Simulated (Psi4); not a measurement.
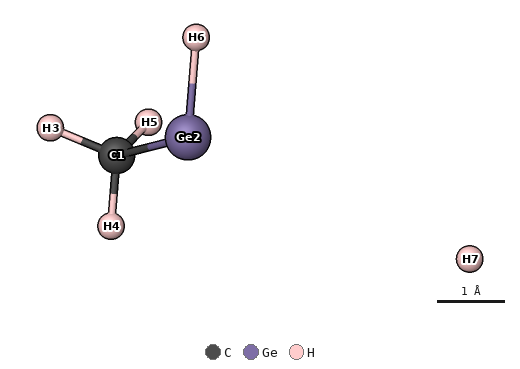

Fig. 1: The structure (ball-and-stick view, seen at a tilt; atoms are numbered from 1 in the order of the input). Sticks mark near contacts.

# CH₅Ge: single-point calculation (part 1 of 2)

The run: single-point calculation of CH₅Ge, multiplicity 2. Method and program: MP2/def2-SVP, UHF (Psi4 1.11).

### Input (input.inp)
```
memory 1600 MB

molecule geom {
  0 2
  C
  Ge 1 R2
  H 1 R3 2 A3
  H 1 R4 3 A4 2 D4
  H 1 R5 4 A5 3 D5
  H 2 R6 1 A6 4 D6
  H 2 R7 6 A7 1 D7

  R2 = 1.959684
  R3 = 1.089921
  A3 = 110.27659
  R4 = 1.089786
  A4 = 108.9929
  D4 = 121.18971
  R5 = 1.092754
  A5 = 108.80119
  D5 = -118.4861
  R6 = 1.54602
  A6 = 111.27353
  D6 = -179.31152
  R7 = 4.6378
  A7 = 109.50048
  D7 = 123.41385
  units angstrom
  symmetry c1
}

set basis def2-SVP
set reference uhf
set num_frozen_docc 10

set reference uhf
set stability_analysis follow
set max_attempts 5
energy("scf")
set stability_analysis none
set guess read
set guess_mix false

e, wfn = energy("mp2", return_wfn=True)
```

Launched with:
```bash
psi4 -n 1 input.inp input.out
```

### The program's output
```
Psi4 1.11 release

   => Loading Basis Set <=

    Name: DEF2-SVP
    Role: ORBITAL
    Keyword: BASIS

         ---------------------------------------------------------
                                   SCF
                              UHF Reference
                        1 Threads,   1525 MiB Core
         ---------------------------------------------------------

  ==> Geometry <==

    Molecular point group: c1
    Full point group: C1

    Geometry (in Angstrom), charge = 0, multiplicity = 2:

       Center              X                  Y                   Z               Mass
    ------------   -----------------  -----------------  -----------------  -----------------
         C           -0.012714070871     0.039698909122    -1.648415007934    12.000000000000
         GE          -0.012714070871     0.039698909122     0.311268992066    73.921177761000
         H           -0.012714070871     1.062078167249    -2.026129766441     1.007825032230
         H           -0.894225898651    -0.477930589072    -2.026079046304     1.007825032230
         H            0.880373866211    -0.471355534207    -2.016285361600     1.007825032230
         H            1.220753751505     0.784074203522     0.872197144907     1.007825032230
         H           -0.110261462140    -4.281359506270     1.992972746365     1.007825032230

  Running in c1 symmetry.

  Rotational constants: A =      0.75839  B =      0.27376  C =      0.21645 [cm^-1]
  Rotational constants: A =  22735.94517  B =   8207.05652  C =   6488.87049 [MHz]
  Nuclear repulsion =   98.502246982312769

  Charge       = 0
  Multiplicity = 2
  Electrons    = 43
  Nalpha       = 22
  Nbeta        = 21

  ==> Algorithm <==

  SCF Algorithm Type is DF.
  DIIS enabled.
  MOM disabled.
  Fractional occupation disabled.
  Guess Type is SAD.
  Energy threshold   = 1.00e-06
  Density threshold  = 1.00e-06
  Integral threshold = 1.00e-12

  ==> Primary Basis <==

  Basis Set: DEF2-SVP
    Blend: DEF2-SVP
    Number of shells: 33
    Number of basis functions: 71
    Number of Cartesian functions: 75
    Spherical Harmonics?: true
    Max angular momentum: 2

   => Loading Basis Set <=

    Name: (DEF2-SVP AUX)
    Role: JKFIT
    Keyword: DF_BASIS_SCF

  ==> Integral Setup <==

  DFHelper Memory: AOs need 0.018 GiB; user supplied 1.118 GiB.
  SCF_SUBTYPE=INCORE selected. In-core MEM_DF algorithm will be used.
  Using in-core AOs.

  ==> MemDFJK: Density-Fitted J/K Matrices <==

    J tasked:                   Yes
    K tasked:                   Yes
    wK tasked:                   No
    Memory [MiB]:              1144
    Algorithm:                 Core
    Schwarz Cutoff:           1E-12
    Mask sparsity (%):       5.9909
    Fitting Condition:        1E-10

   => Auxiliary Basis Set <=

  Basis Set: (DEF2-SVP AUX)
    Blend: DEF2-UNIVERSAL-JKFIT
    Number of shells: 115
    Number of basis functions: 431
    Number of Cartesian functions: 560
    Spherical Harmonics?: true
    Max angular momentum: 5

  Minimum eigenvalue in the overlap matrix is 1.2504241956E-02.
  Reciprocal condition number of the overlap matrix is 2.4185026207E-03.
    Using symmetric orthogonalization.

  ==> Pre-Iterations <==

  SCF Guess: Superposition of Atomic Densities via on-the-fly atomic UHF (no occupation information).

   -------------------------
    Irrep   Nso     Nmo
   -------------------------
     A         71      71
   -------------------------
    Total      71      71
   -------------------------

  ==> Iterations <==

                           Total Energy        Delta E     RMS |[F,P]|

   @DF-UHF iter SAD: -2111.01846792576271   -2.11102e+03   0.00000e+00
   @DF-UHF iter   1: -2114.07067178061698   -3.05220e+00   2.98280e-02 DIIS/ADIIS
   @DF-UHF iter   2: -2114.62823899738578   -5.57567e-01   2.80747e-02 DIIS/ADIIS
   @DF-UHF iter   3: -2115.47974508954030   -8.51506e-01   2.70069e-03 DIIS/ADIIS
   @DF-UHF iter   4: -2115.26161683785131    2.18128e-01   4.55337e-03 DIIS/ADIIS
   @DF-UHF iter   5: -2115.54850354414521   -2.86887e-01   1.39858e-03 DIIS/ADIIS
   @DF-UHF iter   6: -2115.57569658858529   -2.71930e-02   7.01950e-04 DIIS/ADIIS
   @DF-UHF iter   7: -2115.60465389063120   -2.89573e-02   1.21868e-03 DIIS/ADIIS
   @DF-UHF iter   8: -2115.57469971785122    2.99542e-02   4.38474e-04 DIIS/ADIIS
   @DF-UHF iter   9: -2115.57508372092661   -3.84003e-04   2.98519e-04 DIIS/ADIIS
   @DF-UHF iter  10: -2115.57634361369355   -1.25989e-03   2.45545e-04 DIIS/ADIIS
   @DF-UHF iter  11: -2115.57768483379641   -1.34122e-03   1.42811e-04 DIIS/ADIIS
   @DF-UHF iter  12: -2115.57764169394250    4.31399e-05   7.83546e-05 DIIS
   @DF-UHF iter  13: -2115.57760967682043    3.20171e-05   2.89446e-05 DIIS
   @DF-UHF iter  14: -2115.57762221313124   -1.25363e-05   7.72810e-06 DIIS
   @DF-UHF iter  15: -2115.57762361507594   -1.40194e-06   7.50514e-06 DIIS
   @DF-UHF iter  16: -2115.57762413185492   -5.16779e-07   5.08359e-06 DIIS
   @DF-UHF iter  17: -2115.57762399284911    1.39006e-07   3.62268e-06 DIIS
   @DF-UHF iter  18: -2115.57762400508182   -1.22327e-08   6.66685e-07 DIIS
  Energy and wave function converged.

    Negative totally symmetric eigenvalue detected: -0.263037
    Wavefunction unstable!
    Lowest UHF->UHF stability eigenvalues:
       A -0.263037

    Rotating orbitals by 0.5 * pi / 2 radians along unstable eigenvector.
    Running SCF again with the rotated orbitals.
   @DF-UHF iter  19: -2115.57936240955860   -2.11558e+03   3.15985e-03 DIIS/ADIIS
   @DF-UHF iter  20: -2115.69696396635891   -1.17602e-01   1.18835e-03 DIIS/ADIIS
   @DF-UHF iter  21: -2115.70617944665719   -9.21548e-03   5.59675e-04 DIIS/ADIIS
   @DF-UHF iter  22: -2115.70707757729815   -8.98131e-04   9.77118e-05 DIIS
   @DF-UHF iter  23: -2115.70716089952884   -8.33222e-05   3.80652e-05 DIIS
   @DF-UHF iter  24: -2115.70717772112221   -1.68216e-05   2.02474e-05 DIIS
   @DF-UHF iter  25: -2115.70718271618352   -4.99506e-06   1.08904e-05 DIIS
   @DF-UHF iter  26: -2115.70718450442928   -1.78825e-06   4.65600e-06 DIIS
   @DF-UHF iter  27: -2115.70718483617611   -3.31747e-07   1.84146e-06 DIIS
   @DF-UHF iter  28: -2115.70718488865668   -5.24806e-08   5.90006e-07 DIIS
    Wavefunction stable under totally symmetric rotations.
    Lowest totally symmetric eigenvalue: 0.142998
    Lowest UHF->UHF stability eigenvalues:
       A 0.142998

    Stability analysis over.

  ==> Post-Iterations <==

   @Spin Contamination Metric:   1.002695834E+00
   @S^2 Expected:                7.500000000E-01
   @S^2 Observed:                1.752695834E+00
   @S   Expected:                5.000000000E-01
   @S   Observed:                5.000000000E-01

    Orbital Energies [Eh]
    ---------------------

    Alpha Occupied:

       1A   -405.192945     2A    -52.120046     3A    -46.222591
       4A    -46.221381     5A    -46.219045     6A    -11.236348
       7A     -7.179766     8A     -5.159540     9A     -5.157950
      10A     -5.151046    11A     -1.627433    12A     -1.627348
      13A     -1.626723    14A     -1.623660    15A     -1.623306
      16A     -0.946342    17A     -0.692475    18A     -0.572575
      19A     -0.571622    20A     -0.458796    21A     -0.371673
      22A     -0.278532

    Alpha Virtual:

      23A      0.074113    24A      0.142790    25A      0.184247
      26A      0.233460    27A      0.253330    28A      0.253419
      29A      0.295709    30A      0.458196    31A      0.494565
      32A      0.503864    33A      0.513370    34A      0.518007
      35A      0.518729    36A      0.633824    37A      0.679076
      38A      0.752535    39A      0.754038    40A      0.773604
      41A      0.853632    42A      0.877265    43A      0.918650
      44A      0.923437    45A      1.069074    46A      1.110923
      47A      1.484406    48A      1.497054    49A      1.728446
      50A      1.728453    51A      1.729108    52A      1.797470
      53A      1.813123    54A      1.851316    55A      2.017648
      56A      2.036514    57A      2.057146    58A      2.149287
      59A      2.249952    60A      2.271806    61A      2.503525
      62A      2.723619    63A      2.729118    64A      2.753622
      65A      2.828172    66A      2.839597    67A      2.912673
      68A      2.991005    69A      3.092088    70A      3.265365
      71A      3.268601

    Beta Occupied:

       1A   -405.188207     2A    -52.117870     3A    -46.218565
       4A    -46.218090     5A    -46.217889     6A    -11.233723
       7A     -7.169718     8A     -5.150293     9A     -5.147110
      10A     -5.143880    11A     -1.624537    12A     -1.621116
      13A     -1.620441    14A     -1.620281    15A     -1.619198
      16A     -0.930521    17A     -0.594584    18A     -0.560216
      19A     -0.558946    20A     -0.497250    21A     -0.427994

    Beta Virtual:

      22A      0.024753    23A      0.094330    24A      0.168914
      25A      0.233276    26A      0.256920    27A      0.258387
      28A      0.267812    29A      0.331749    30A      0.487739
      31A      0.536810    32A      0.550940    33A      0.564649
      34A      0.574450    35A      0.615723    36A      0.634643
      37A      0.673399    38A      0.709303    39A      0.778812
      40A      0.782041    41A      0.878021    42A      0.887683
      43A      0.925341    44A      0.939775    45A      1.083939
      46A      1.129511    47A      1.493013    48A      1.507464
      49A      1.597806    50A      1.597813    51A      1.598617
      52A      1.799347    53A      1.832018    54A      1.863810
      55A      2.021395    56A      2.040672    57A      2.064865
      58A      2.164377    59A      2.256804    60A      2.277198
      61A      2.509681    62A      2.729613    63A      2.736931
      64A      2.785220    65A      2.854107    66A      2.861555
      67A      2.927140    68A      3.004018    69A      3.101181
      70A      3.268466    71A      3.270986

    Final Occupation by Irrep:
              A
    DOCC [    21 ]
    SOCC [     1 ]
    NA   [    22 ]
    NB   [    21 ]

  @DF-UHF Final Energy: -2115.70718488865668

   => Energetics <=

    Nuclear Repulsion Energy =             98.5022469823127693
    One-Electron Energy =               -3145.0573013346729567
    Two-Electron Energy =                 930.8478694637033186
    Total Energy =                      -2115.7071848886566841

  UHF NO Occupations:
  HONO-2 :   20  A 1.9982696
  HONO-1 :   21  A 1.0432312
  HONO-0 :   22  A 1.0000000
  LUNO+0 :   23  A 0.9567688
  LUNO+1 :   24  A 0.0017304
  LUNO+2 :   25  A 0.0001365
  LUNO+3 :   26  A 0.0001086

Computation Completed

Properties will be evaluated at   0.000000,   0.000000,   0.000000 [a0]

Properties computed using the SCF density matrix

 Multipole Moments:

 ------------------------------------------------------------------------------------
     Multipole            Electronic (a.u.)      Nuclear  (a.u.)        Total (a.u.)
 ------------------------------------------------------------------------------------

 L = 1.  Multiply by 2.5417464519 to convert [e a0] to [Debye]
 Dipole X            :         -1.2429129            1.1353314           -0.1075815
 Dipole Y            :          3.4847432           -3.5450028           -0.0602597
 Dipole Z            :          5.6502859           -5.9209023           -0.2706165
 Magnitude           :                                                    0.2973858

 ------------------------------------------------------------------------------------

	total time  =          3 seconds =       0.05 minutes

    SCF Algorithm Type (re)set to DF.

   => Loading Basis Set <=

    Name: DEF2-SVP
    Role: ORBITAL
    Keyword: BASIS
```

Timing: the Psi4 run behind this (7 atoms in its input) needed 3.6 s on one thread of AMD EPYC 9R45 (Zen 5). The host was shared, so the time is rough.
